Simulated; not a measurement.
## Single-point calculation of CdSe3

- system: CdSe3 (4 atoms in the cell)
- method: DFT PBE, scalar-relativistic, plane waves, PAW, no spin polarisation

The structure was built on a prototype by a generator; it need not be a known phase. It belongs to a series of runs on one base structure; here: TiAl3 (D0_22) type (I4/mmm, No. 139). Figures and captions count atoms from 1; the log counts them from 0 in places.

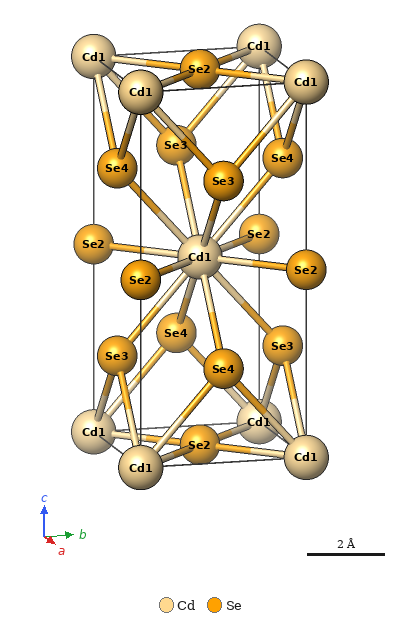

The structure as given in the input (ball-and-stick view of the cell 2 times as large as that of the calculation, set on its symmetry axes, seen slightly off an axis; atoms are numbered from 1 in the order of the input).

Input:
```yaml
crystal:
  lattice:
    - [-2.2565493598, 2.2565493598, 5.0406037648]
    - [2.2565493598, -2.2565493598, 5.0406037648]
    - [2.2565493598, 2.2565493598, -5.0406037648]
  atoms:
    - { symbol: Cd, position: [0.0, 0.0, 0.0] }
    - { symbol: Se, position: [0.5, 0.5, 0.0] }
    - { symbol: Se, position: [0.25, 0.75, 0.5] }
    - { symbol: Se, position: [0.75, 0.25, 0.5] }
basis:
  ecutwfc: 420
kpoints:
  mp_grid: { grid: [6, 6, 6] }
hamiltonian:
  xc: pbe
scf:
  occupations: { method: gaussian, width: 0.1 }
  lower_state_search: "off"
output:
  forces: true
  stress: true
  eigenvalues: true
```

Machine: 1 thread of Arm Neoverse V1, 112 GiB of memory available, shared host.

Launched with:
```bash
dft run input.yaml --threads 1 --pin off --max-ram 2560MiB --backend cpu --events-out ev --progress --plain --runs-dir out
```

The program's output:
```
Engine: dft, aarch64-unknown-linux-gnu
Pseudopotentials: kind: paw
Pseudopotential: Cd, paw, valence charge 20, recommended cutoff 420 eV (normal), Cd.paw
Pseudopotential: Se, paw, valence charge 16, recommended cutoff 420 eV (normal), Se.paw
Functional definition: PBE
  parameter kappa = 0.804
  parameter beta = 0.06672455060314922
  exchange = pbe_x(kappa = kappa, mu = beta*pi^2/3)
  correlation = pbe_c(beta = beta)
Crystal: 4 atoms, lattice volume = 102.667 Å³
Basis set: ecut = 420 eV, 1985 PW (Γ), exchange–correlation on 80×80×80 points (8 copies of the dense FFT grid, shifted against one another)
Bands: 41, of which v1, the nominal top of the filled ones, is band 34 counted from 1 (33 counted from 0)
Symmetry: 16 space group operations
Space group: I4/mmm (ITA 139), of the structure as read, at distance tolerance 4.7e-5 Å
k-points: 30 of 216
Non-local potential: Cd, projectors of the file, l = 0: 3, l = 1: 2, l = 2: 2, l = 3: 1
Non-local potential: Se, projectors of the file, l = 0: 2, l = 1: 2, l = 2: 3, l = 3: 1
PAW form: soft (Blöchl's): semilocal exchange-correlation on the pseudo side does not see the compensation charge
PAW one-centre angular grid: Cd, 590 points (default); XC on 64 Gauss nodes
PAW one-centre angular grid: Se, 590 points (default); XC on 64 Gauss nodes
Initial density: superposition of atomic densities (neutral atoms: chi_scale 0, normalization atom), corrected by the library's trained network
Initial wavefunctions: pseudopotential atomic-orbital guess
Functional: x = pbe(κ = 0.804, μ = 0.2195149727645171), c = pbe(β = 0.06672455060314922)
SCF iter   1: F=—  HF=-24659.914171 eV  |F-HF|=—  |Δ(HF+E_count)|=         —  Δρ=2.19e-3  dr2=9.24e-3  ethr=1.77e-3  ⟨swp⟩=6.1  Hψ=4232  notcnv=0
preconditioner: auto → Kerker (q_TF=auto, 2.547 Å⁻¹)  [metal: Δε(μ)=0.026 eV  Ē_g=10.190 eV  σ=0.100 eV  W_gap=0.14  n_scr=32 (ndim 8)  ℏωp=20.1 eV  f_vac=0.000  D(μ)=2.86/eV (n_scr^D=14)]
SCF iter   2: F=—  HF=-24659.914450 eV  |F-HF|=—  |Δ(HF+E_count)|=   2.80e-4  Δρ=1.30e-3  dr2=3.75e-3  ethr=1.36e-5  ⟨swp⟩=2.0  Hψ=1616  notcnv=0
SCF iter   3: F=—  HF=-24659.913926 eV  |F-HF|=—  |Δ(HF+E_count)|=   5.24e-4  Δρ=3.39e-4  dr2=3.21e-4  ethr=5.51e-6  ⟨swp⟩=1.8  Hψ=1291  notcnv=0
SCF iter   4: F=—  HF=-24659.913872 eV  |F-HF|=—  |Δ(HF+E_count)|=   5.42e-5  Δρ=1.83e-4  dr2=4.62e-5  ethr=4.72e-7  ⟨swp⟩=2.0  Hψ=1785  notcnv=0
SCF iter   5: F=—  HF=-24659.913869 eV  |F-HF|=—  |Δ(HF+E_count)|=   2.86e-6  Δρ=5.35e-5  dr2=5.09e-6  ethr=6.79e-8  ⟨swp⟩=2.1  Hψ=1635  notcnv=0
SCF iter   6: F=—  HF=-24659.913870 eV  |F-HF|=—  |Δ(HF+E_count)|=   3.64e-7  Δρ=2.08e-5  dr2=9.98e-7  ethr=7.49e-9  ⟨swp⟩=2.0  Hψ=2080  notcnv=0
SCF iter   7: F=—  HF=-24659.913870 eV  |F-HF|=—  |Δ(HF+E_count)|=  3.06e-10  Δρ=1.01e-5  dr2=2.47e-7  ethr=1.47e-9  ⟨swp⟩=2.0  Hψ=2088  notcnv=0
SCF iter   8: F=-24659.913870 eV  HF=-24659.913870 eV  |F-HF|=2.05e-8  |Δ(HF+E_count)|=   4.14e-8  Δρ=3.68e-6  dr2=3.54e-8  ethr=1.47e-10  ⟨swp⟩=7.8  Hψ=5067  notcnv=0
SCF 1 converged in 8 iterations: F = -24659.913870 eV  dr2 = 3.54e-8
  greatest PAW one-centre occupation: 1.000 electrons in one spin orbital (limit 2), on the Cd atom at site 0 (counted from 0), in its partial waves of l = 0
SCF converged after 8 iterations
Free energy (F): -24659.913870 eV
Harris-Foulkes:  -24659.913870 eV  (|F-HF|=2.05e-8)
Internal energy: -24659.900334 eV  (E = F + TS)
E sigma→0 (E₀):  -24659.907102 eV
Entropy (-TS):   -0.013535 eV (-3.384 meV/atom)
Fermi energy:    8.404318 eV
--- Per-component energies (eV) ---
  E_band       = -1638.316003
  E_kinetic    = 847.962265
  E_local      = -10194.664423  (includes V_loc(G=0)·N_el)
  E_nonlocal   = -1749.091734
  E_hartree    = 4927.754713
  E_xc         = -482.296244
  E_vxc        = -506.667520  (∫ρ·V_xc dr)
  E_paw        = -9821.130083  (= ΣΔE_a)
  E_vpaw       = 108.640331  (= ΣTr[D̂ρ^β])
  E_aug_tail   = -0.001730  (compensation charges beyond the density's cutoff)
  E_ewald      = -8188.433098
  E_smearing   = -0.013535  (= −TS)
  E_closure    = 0.000000  (closes the sum)
  Σ components = -24659.913870   (vs F -24659.913870, Δ=0.00e0)
--- Forces (eV/Å), atoms counted from 1 ---
  atom   1  Cd     0.00000000     0.00000000    -0.00000000
  atom   2  Se    -0.00000000     0.00000000    -0.00000000
  atom   3  Se     0.00000000     0.00000000    -0.00000000
  atom   4  Se    -0.00000000    -0.00000000     0.00000000
  max |Σ_I F_I| component: 5.59e-29 eV/Å
--- Stress (GPa, compression-positive) ---
       -8.768516       0.000000      -0.000000
        0.000000      -8.768516       0.000000
       -0.000000       0.000000      -2.804457
  P = ⅓ Tr σ = -6.7805 GPa (-67.805 kbar)
--- Band table (eV; the first three rows and the last of 30) ---
  k-point 0: bands = ["-93.9422", "-55.0216", "-55.0061", "-55.0061", "-39.6000", "-39.5991", "-39.5964", "-39.5915", "-39.5444", "-39.5444", "-39.5432", "-39.5432", "-39.5267", "-39.5237", "-39.2815", "-39.2549", "-39.2549", "-39.1799", "-39.1789", "-5.4751", "-3.2906", "-2.8784", "0.1309", "0.1561", "0.1561", "0.1918", "0.2647", "4.1512", "5.3503", "5.3503", "6.5154", "6.5154", "7.3006", "7.4231", "8.6195", "9.2134", "9.2134", "13.3521", "15.1446", "15.2849", "15.2849"]
  k-point 1: bands = ["-93.9422", "-55.0216", "-55.0062", "-55.0062", "-39.5990", "-39.5988", "-39.5968", "-39.5926", "-39.5444", "-39.5441", "-39.5435", "-39.5431", "-39.5263", "-39.5241", "-39.2815", "-39.2549", "-39.2549", "-39.1799", "-39.1789", "-5.2244", "-3.2929", "-3.1931", "0.1413", "0.1482", "0.1548", "0.1985", "0.2431", "4.4026", "4.8979", "5.5590", "5.6642", "6.2706", "7.1580", "8.2312", "8.9680", "9.3860", "9.4575", "13.1282", "13.5842", "15.7559", "15.8513"]
  k-point 2: bands = ["-93.9422", "-55.0216", "-55.0062", "-55.0062", "-39.5981", "-39.5974", "-39.5969", "-39.5948", "-39.5445", "-39.5442", "-39.5434", "-39.5431", "-39.5255", "-39.5248", "-39.2815", "-39.2549", "-39.2549", "-39.1799", "-39.1788", "-4.5822", "-3.7074", "-3.4363", "0.1294", "0.1547", "0.2142", "0.2456", "0.2674", "3.8464", "4.5809", "4.7308", "5.6739", "5.6769", "8.4602", "8.6274", "8.9319", "9.2403", "9.8414", "13.3276", "13.8159", "16.2353", "16.8898"]
  k-point 29: bands = ["-93.9422", "-55.0216", "-55.0061", "-55.0061", "-39.6000", "-39.5991", "-39.5964", "-39.5915", "-39.5444", "-39.5444", "-39.5432", "-39.5432", "-39.5267", "-39.5237", "-39.2815", "-39.2549", "-39.2549", "-39.1799", "-39.1789", "-5.0105", "-4.0223", "-2.9283", "0.1841", "0.1841", "0.1928", "0.2070", "0.2099", "4.6385", "4.6385", "4.6592", "7.2083", "7.6806", "7.6806", "7.7624", "9.2694", "9.2694", "9.6460", "13.5170", "14.4318", "14.4657", "15.3922"]
```

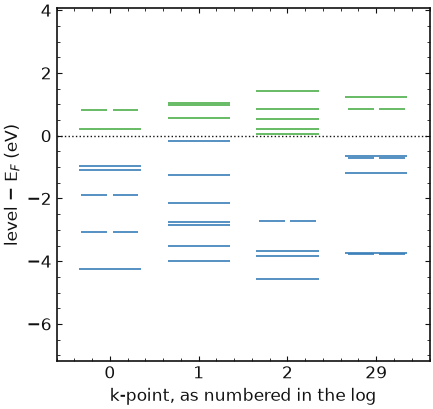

Kohn–Sham levels near the Fermi level (dotted) at the few k-points that the log prints; levels within 0.02 eV of each other stand side by side. The system is metallic on the full mesh.

Key numbers:

- outcome: converged
- space group (tolerance 0.01 Å): I4/mmm (139)
- electrons treated: 68
- free energy: −24659.9139 eV
- Fermi energy: 8.404 eV
- gap on the k-point mesh: none (metallic)
- pressure: −6.78 GPa
- largest force (length of the vector): under 0.001 eV/Å
- wall time: 8.6 s
- peak memory: 0.41 GiB
